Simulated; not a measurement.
**AlFH3NO: molecular dynamics**

Aim: follow the molecule's vibrations and see whether its bonds hold. The start is relaxed first. Runs: 150 steps of 0.25 fs at constant energy, with velocities drawn for 100 K; 150 steps of 0.5 fs at constant energy, with velocities drawn for 700 K.

Program: an electronic-structure code. Level of theory: RKS B3LYP/def2-SVP. These are calculated values, not measurements.

## 1. The system as given

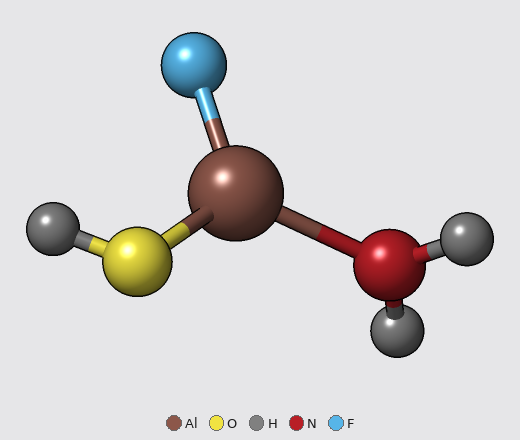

The starting structure, seen from a chosen angle (aluminium brown, oxygen yellow, hydrogen grey, nitrogen red, fluorine blue).

Coordinates:

```xyz
7

Al    0.0000    0.0000    0.0000
O     0.0000    0.0000    1.7800
H    -0.9095   -0.2814    2.1171
N     1.6627    0.0000   -0.9600
H     2.1293   -0.9179   -1.2118
H     2.1141    0.9179   -1.2382
F    -1.4635    0.0000   -0.8450
```

## 2. Preparing the start

File input.yaml:

```yaml
crystal:
  periodic: [false, false, false]
  atoms:
    - { symbol: Al, position_ang: [0.0, 0.0, 0.0] }
    - { symbol: O, position_ang: [0.0, 0.0, 1.78] }
    - { symbol: H, position_ang: [-0.9095, -0.2814, 2.1171] }
    - { symbol: "N", position_ang: [1.6627, 0.0, -0.96] }
    - { symbol: H, position_ang: [2.1293, -0.9179, -1.2118] }
    - { symbol: H, position_ang: [2.1141, 0.9179, -1.2382] }
    - { symbol: F, position_ang: [-1.4635, 0.0, -0.845] }
basis:
  gaussian: { orbitals: def2-SVP }
hamiltonian:
  xc: b3lyp
relax:
  f_tol: 0.02
  max_steps: 40
```

On the command line:

```bash
$ dft run input.yaml --threads 1 --pin off --max-ram 2048MiB --backend cpu --events-out ev --progress --plain --runs-dir out
```

Log, cut to the lines that bear on the results:

```text
Warning: RAYON_NUM_THREADS=1 ignored (pool sized by the plan → 1); use --threads N
[...]
Functional definition: B3LYP
[...]
762 factors; integrals over basis functions are off by at most 4.6e-4 eV
[...]
mean field -12896.91736438 eV, -473.9529712964 hartree, gradient 9.3e-6 eV, S^2 0.000000; 0 other end points of the search recorded, 0 dependent functions left out
[...]
reference -12896.91760598 eV, -473.9529801749 hartree; 20, 20 occupied and 55, 55 virtual orbitals, 762 factors
relax step   1: F+E_penalty+E_count = -12896.91736438 eV  Δ(F+E_penalty+E_count) = +0.000e0 eV  max|allowed force component| = 2.048e0 eV/Å  Δτ_max = 0.0000 Å  (25 SCF iters, accepted)
[...]
relax step   3: F+E_penalty+E_count = -12897.44580869 eV  Δ(F+E_penalty+E_count) = -1.089e-1 eV  max|allowed force component| = 8.742e-1 eV/Å  Δτ_max = 0.0660 Å  (28 SCF iters, accepted)
[...]
relax step   5: F+E_penalty+E_count = -12897.59480151 eV  Δ(F+E_penalty+E_count) = -8.020e-2 eV  max|allowed force component| = 5.233e-1 eV/Å  Δτ_max = 0.2000 Å  (27 SCF iters, accepted)
[...]
relax step   7: F+E_penalty+E_count = -12897.73427841 eV  Δ(F+E_penalty+E_count) = -5.131e-2 eV  max|allowed force component| = 5.957e-1 eV/Å  Δτ_max = 0.2000 Å  (27 SCF iters, accepted)
[...]
relax step   9: F+E_penalty+E_count = -12897.76834577 eV  Δ(F+E_penalty+E_count) = -2.653e-4 eV  max|allowed force component| = 1.216e-1 eV/Å  Δτ_max = 0.0417 Å  (27 SCF iters, accepted)
[...]
relax step  10: F+E_penalty+E_count = -12897.76937568 eV  Δ(F+E_penalty+E_count) = -1.030e-3 eV  max|allowed force component| = 5.613e-3 eV/Å  Δτ_max = 0.0165 Å  (27 SCF iters, accepted)
762 factors; integrals over basis functions are off by at most 3.6e-4 eV
mean field -12897.76937568 eV, -473.9842821341 hartree, gradient 6.3e-6 eV, S^2 0.000000; 1 other end points of the search recorded, 0 dependent functions left out
[...]
reference -12897.76960410 eV, -473.9842905283 hartree; 20, 20 occupied and 55, 55 virtual orbitals, 762 factors
Total energy: -12897.76960410 eV, -473.9842905283 hartree
Atom 0 at     0.034317     0.053740    -0.028394 Å, force     0.002228    -0.000036    -0.000169 eV/Å
Atom 1 at    -0.034166    -0.426922     1.596488 Å, force     0.000162     0.000138     0.000372 eV/Å
Atom 2 at    -0.820083    -0.426076     2.148540 Å, force    -0.000986     0.000318     0.000325 eV/Å
Atom 3 at     1.560561    -0.008645    -0.898747 Å, force    -0.003048    -0.000757     0.005613 eV/Å
Atom 4 at     2.437955    -0.317572    -0.493392 Å, force    -0.000700    -0.000170    -0.003445 eV/Å
Atom 5 at     1.690146     0.256717    -1.869052 Å, force    -0.002116     0.001764    -0.000723 eV/Å
Atom 6 at    -1.335630     0.587356    -0.813344 Å, force     0.004460    -0.001257    -0.001973 eV/Å
Dipole moment:     0.191937    -0.055409     0.047058 e Å
```

Run time: 47 s. Hardware: 1 thread of Arm Neoverse N1, shared host; peak memory 0.16 GiB.

Step by step:

```tsv
step	energy from step 1 (eV)	largest force component (eV/Å)
1	0.0000	2.0484
2	-0.4195	1.6753
3	-0.5284	0.8742
4	-0.5972	0.3859
5	-0.6774	0.5233
6	-0.7656	0.4351
7	-0.8169	0.5957
8	-0.8507	0.1670
9	-0.8510	0.1216
10	-0.8520	0.0056
```

Step 1 is the start.

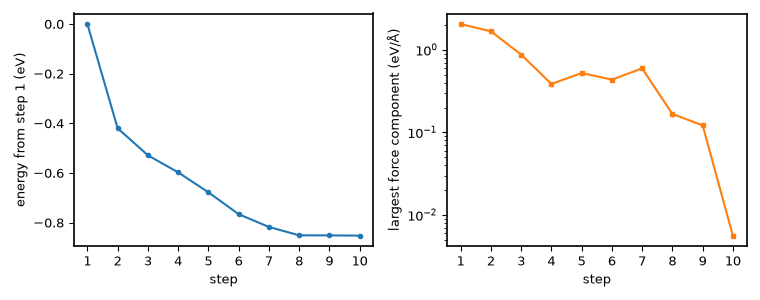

Energy and largest force along the relaxation.

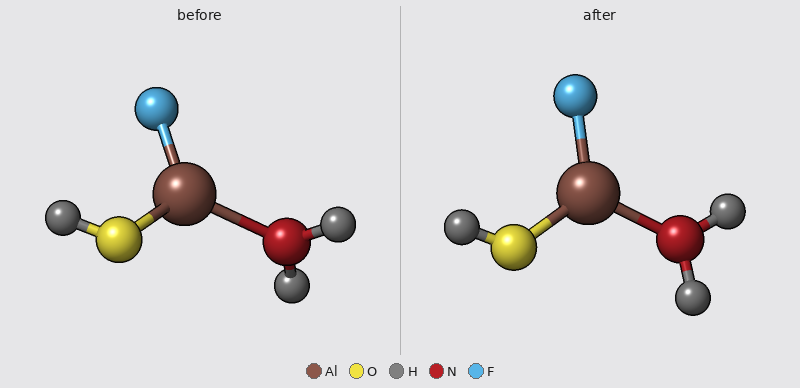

The structure before (left) and after (right), drawn at the same scale.

After: Bond lengths: Al1–O2 1.696 Å, O2–H3 0.960 Å, Al1–N4 1.758 Å, N4–H5 1.015 Å, N4–H6 1.014 Å, Al1–F7 1.667 Å. Angles: Al1–O2–H3 125.7°, O2–Al1–N4 120.0°, O2–Al1–F7 120.6°, N4–Al1–F7 119.5°, Al1–N4–H5 124.3°, Al1–N4–H6 125.1°, H5–N4–H6 110.6°.

## 3. Run 1

150 steps of 0.25 fs at constant energy, with velocities drawn for 100 K, from the relaxed start. H is given a mass of 10 u.

File input.yaml:

```yaml
crystal:
  periodic: [false, false, false]
  atoms:
    - { symbol: Al, position_ang: [0.034317, 0.05374, -0.028394] }
    - { symbol: O, position_ang: [-0.034166, -0.426922, 1.596488] }
    - { symbol: H, position_ang: [-0.820083, -0.426076, 2.14854] }
    - { symbol: "N", position_ang: [1.560561, -0.008645, -0.898747] }
    - { symbol: H, position_ang: [2.437955, -0.317572, -0.493392] }
    - { symbol: H, position_ang: [1.690146, 0.256717, -1.869052] }
    - { symbol: F, position_ang: [-1.33563, 0.587356, -0.813344] }
basis:
  gaussian: { orbitals: def2-SVP }
hamiltonian:
  xc: b3lyp
md:
  timestep: 0.25
  n_steps: 150
  ensemble: nve
  temperature: 100.0
  initial_velocities: maxwell_boltzmann
  seed: 464032
  masses: [{ species: H, mass: 10.0 }]
```

On the command line:

```bash
$ dft run input.yaml --threads 1 --pin off --max-ram 2048MiB --backend cpu --events-out ev --progress --plain --runs-dir out
```

Log, cut to the lines that bear on the results:

```text
Warning: RAYON_NUM_THREADS=1 ignored (pool sized by the plan → 1); use --threads N
[...]
[... 1 set-up line as earlier in the session ...]
[...]
761 factors; integrals over basis functions are off by at most 4.6e-4 eV
[...]
mean field -12897.76937359 eV, -473.9842820572 hartree, gradient 2.9e-5 eV, S^2 0.000000; 0 other end points of the search recorded, 0 dependent functions left out
[...]
reference -12897.76960229 eV, -473.9842904619 hartree; 20, 20 occupied and 55, 55 virtual orbitals, 761 factors
md step     0: t =     0.00 fs  T =   100.0 K  F+E_penalty+E_count = -12897.76937359 eV  E_kin = 0.064630 eV  conserved = -12897.70474359 eV  (23 SCF iters)
[...]
md step    19: t =     4.75 fs  T =    56.8 K  F+E_penalty+E_count = -12897.74142836 eV  E_kin = 0.036716 eV  conserved = -12897.70471209 eV  (18 SCF iters)
[...]
md step    38: t =     9.50 fs  T =    76.4 K  F+E_penalty+E_count = -12897.75414566 eV  E_kin = 0.049406 eV  conserved = -12897.70473970 eV  (20 SCF iters)
[...]
md step    57: t =    14.25 fs  T =    51.0 K  F+E_penalty+E_count = -12897.73769581 eV  E_kin = 0.032976 eV  conserved = -12897.70472011 eV  (19 SCF iters)
[...]
md step    74: t =    18.50 fs  T =    54.6 K  F+E_penalty+E_count = -12897.74003360 eV  E_kin = 0.035308 eV  conserved = -12897.70472594 eV  (19 SCF iters)
md step    75: t =    18.75 fs  T =    56.5 K  F+E_penalty+E_count = -12897.74124999 eV  E_kin = 0.036522 eV  conserved = -12897.70472756 eV  (20 SCF iters)
```

## 4. The log goes on: dynamics from the start

The log, continued, cut to the lines that bear on the results:

```text
md step    76: t =    19.00 fs  T =    58.4 K  F+E_penalty+E_count = -12897.74246851 eV  E_kin = 0.037739 eV  conserved = -12897.70472920 eV  (24 SCF iters)
[...]
md step    94: t =    23.50 fs  T =    57.8 K  F+E_penalty+E_count = -12897.74211680 eV  E_kin = 0.037381 eV  conserved = -12897.70473582 eV  (19 SCF iters)
[...]
md step   112: t =    28.00 fs  T =    28.1 K  F+E_penalty+E_count = -12897.72286068 eV  E_kin = 0.018144 eV  conserved = -12897.70471657 eV  (18 SCF iters)
[...]
md step   130: t =    32.50 fs  T =    55.6 K  F+E_penalty+E_count = -12897.74065282 eV  E_kin = 0.035914 eV  conserved = -12897.70473867 eV  (18 SCF iters)
[...]
md step   148: t =    37.00 fs  T =    41.3 K  F+E_penalty+E_count = -12897.73140123 eV  E_kin = 0.026677 eV  conserved = -12897.70472398 eV  (18 SCF iters)
[...]
md step   149: t =    37.25 fs  T =    40.6 K  F+E_penalty+E_count = -12897.73098507 eV  E_kin = 0.026261 eV  conserved = -12897.70472365 eV  (18 SCF iters)
[...]
md step   150: t =    37.50 fs  T =    40.1 K  F+E_penalty+E_count = -12897.73065603 eV  E_kin = 0.025933 eV  conserved = -12897.70472342 eV  (24 SCF iters)
Total energy: -12897.73088622 eV, -473.9828676725 hartree
Atom 0 at     0.014700     0.086095    -0.025127 Å, force    -0.028984    -0.157257    -0.019304 eV/Å
Atom 1 at    -0.039113    -0.378369     1.594538 Å, force     0.136824     0.011394    -0.006056 eV/Å
Atom 2 at    -0.740366    -0.536341     2.222060 Å, force    -0.207583     0.029441     0.069321 eV/Å
Atom 3 at     1.547401    -0.048067    -0.869263 Å, force    -0.053172     0.567195    -1.358253 eV/Å
Atom 4 at     2.437198    -0.343426    -0.500351 Å, force     0.213836    -0.105853     0.217415 eV/Å
Atom 5 at     1.670903     0.278942    -1.849800 Å, force    -0.126206    -0.354712     0.984446 eV/Å
Atom 6 at    -1.325335     0.589532    -0.883249 Å, force     0.065284     0.009793     0.112431 eV/Å
Dipole moment:     0.188907    -0.062292     0.108544 e Å
```

Run time: 7.8 min. Hardware: 1 thread of Arm Neoverse N1, shared host; peak memory 0.13 GiB.

## 5. The trajectory

One step in 8; energies are changes from step 0:

```tsv
time (fs)	T (K)	potential energy change (meV/atom)	total energy change (meV/atom)
0.0	100	0.0	0.00
2.0	87	1.2	0.00
4.0	63	3.4	0.00
6.0	54	4.2	0.00
8.0	66	3.1	0.00
10.0	78	2.0	0.00
12.0	71	2.7	0.00
14.0	53	4.3	0.00
16.0	44	5.2	0.00
18.0	51	4.5	0.00
20.0	65	3.2	0.00
22.0	68	2.9	0.00
24.0	53	4.4	0.00
26.0	32	6.2	0.00
28.0	28	6.6	0.00
30.0	41	5.4	0.00
32.0	54	4.2	0.00
34.0	54	4.3	0.00
36.0	45	5.1	0.00
37.5	40	5.5	0.00
```

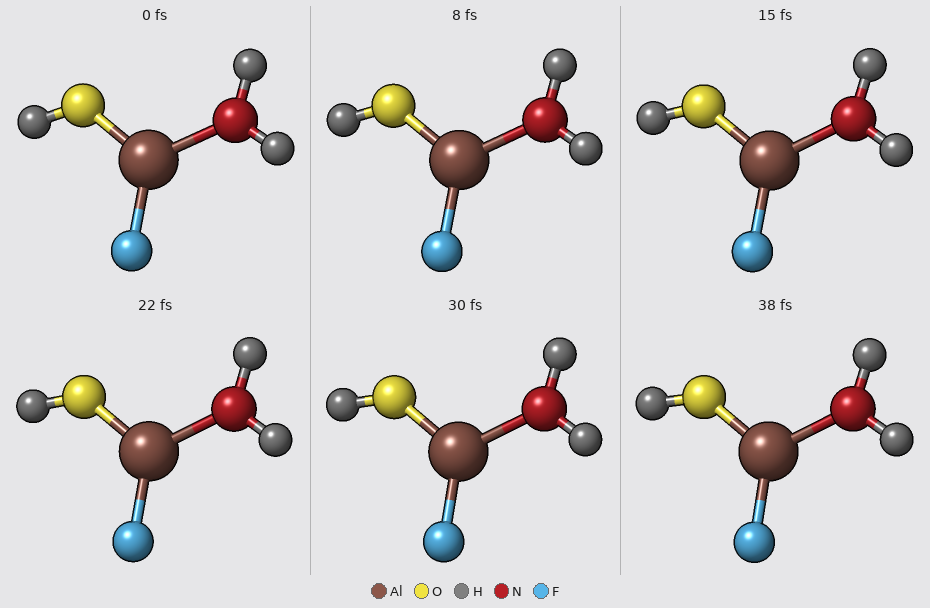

Six frames of the run, seen from a chosen angle. Sticks join atoms within a bonding distance in each frame.

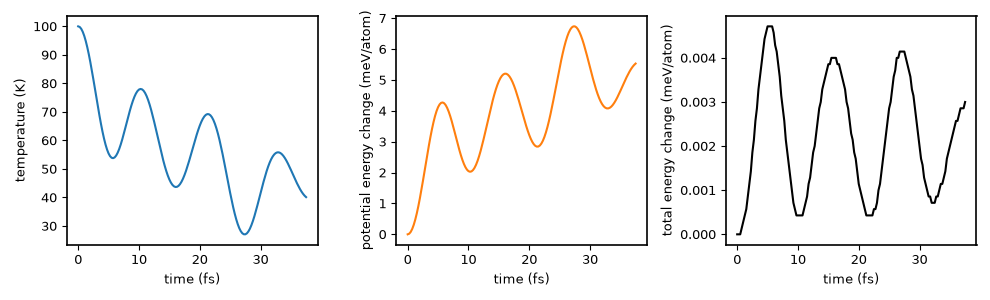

Time series of the run, each on its own scale.

(Part 1 of 2 ends here.)
